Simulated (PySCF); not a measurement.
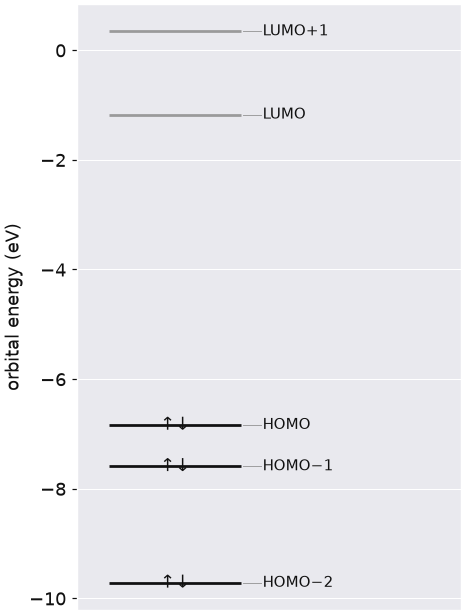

Kohn-Sham orbital energies near the frontier, PBE0/def2-SVPD in PySCF 2.14.0, at a GFN2-xTB geometry (no frequency check), isolated molecule; empty levels in grey, levels within 0.03 eV side by side.

Question: Which molecule has this level scheme?
A. C₂H₇GeNO, SMILES C[C](=O)[GeH2][NH2], singlet
B. C₃H₈BN, SMILES [BH3-][N+]#CCC
C. C₃H₉BrOSi, SMILES CCCO[SiH2]Br
D. C₅H₁₃N (isopentylamine), SMILES CC(C)CCN

Answer: Option A. HOMO −6.84 eV, LUMO −1.17 eV, separation 5.66 eV.

Known limits of this run: the tight-binding geometry is rougher than a DFT one and adds to the error; one conformer of a flexible molecule; empty levels above zero depend strongly on the basis.

Cost: 4 timed runs behind this (TDDFT PBE0/def2-SVPD; inputs of 12 to 19 atoms) took 17 to 48 s of wall time each, on one thread of various Arm Neoverse and Intel Xeon processors. The hosts were shared, so the times are rough.
